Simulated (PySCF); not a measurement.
# C5H10ClSi (doublet): what the fields show

```xyz
17

C    -0.9726   -1.2305    1.0962
C    -0.8315    0.2356    0.7277
C    -1.2194    0.5971   -0.7215
C    -0.0605    1.5160   -1.1458
Si    0.9409    0.9605    0.4082
C     2.2470   -0.3782   -0.0765
Cl    2.7788   -1.2730    1.3803
H    -0.5973   -1.4102    2.1015
H    -0.4159   -1.8634    0.4079
H    -2.0199   -1.5324    1.0644
H    -1.4108    0.8318    1.4350
H    -1.2393   -0.3022   -1.3369
H    -2.1938    1.0798   -0.7905
H     0.3510    1.2859   -2.1264
H    -0.3515    2.5628   -1.1491
H     1.8458   -1.1216   -0.7659
H     3.1421    0.0541   -0.5184
```

Geometry: GFN2-xTB.

Method: PySCF, UKS B3LYP, pcH-1 on C Cl H Si, non-relativistic, mean-field spin-orbit, GIAO.

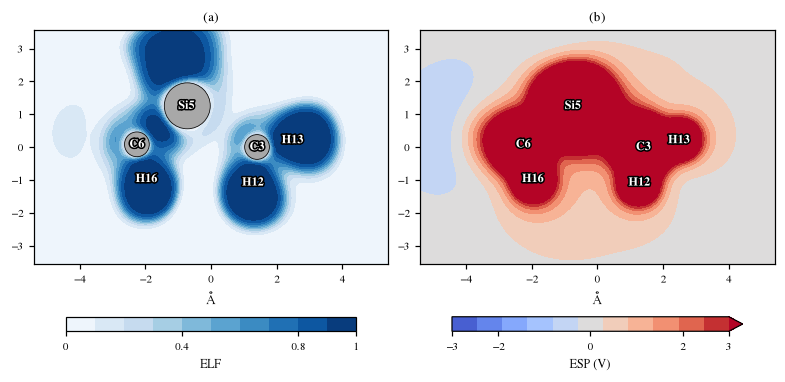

Figure 1. (a) electron localisation function; (b) molecular electrostatic potential on the plane of atoms H12, C3 and H13. Grey discs cover the atomic cores in the ELF map.

Q: What do the fields say about this system?

A: Atoms in the plane: C, Si and H. C–Si (1.93 Å): the ELF peaks at about 0.95 between the atoms; localised, covalent bonding. C–H (1.09 Å): the ELF climbs to about 1 towards the hydrogen, as it does in any bond to H; an ordinary covalent bond to hydrogen. The ELF also peaks beside Si5, away from the bonds: non-bonding electrons, paired or unpaired. In this plane, outside the dense part of the molecule, the potential is most negative (−0.5 V) near Cl7, which lies off the plane.

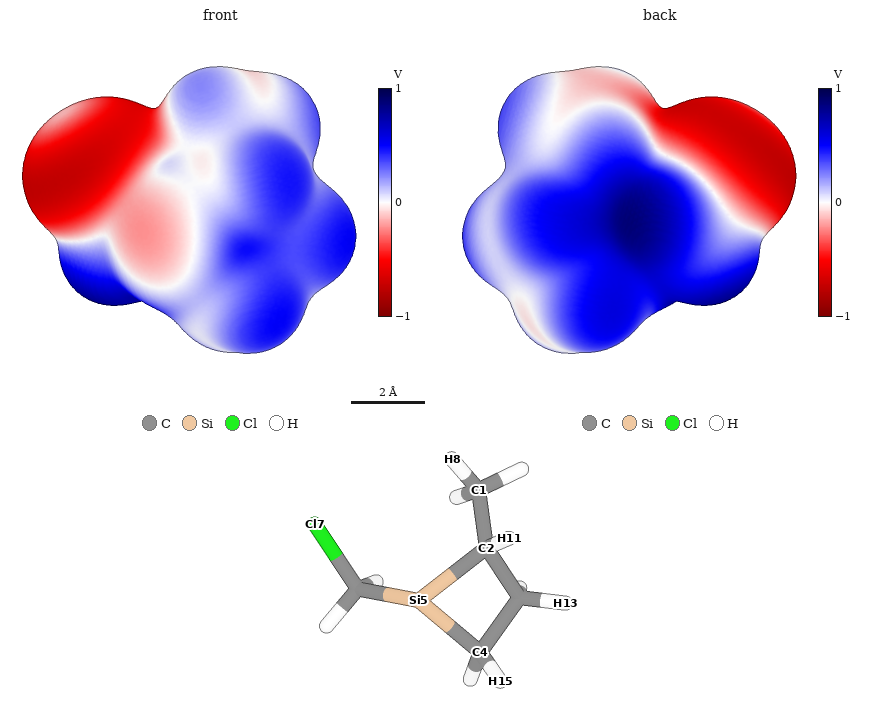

Figure 2. The molecular electrostatic potential painted on the density surface at 0.001 e/bohr³, seen from the front and from behind; red is negative and blue positive. The bare structure is drawn below in the same view.

Q: Describe the electrostatic potential map.

A: The most negative region (about −0.7 V) lies over Cl7, the most positive (about +0.9 V) over H16.

Time and hardware: the PySCF run behind this (17 atoms in its input) needed 48 s on one thread of AMD EPYC 9B45, with a peak memory of 0.96 GiB. The host was shared, so the time is rough.
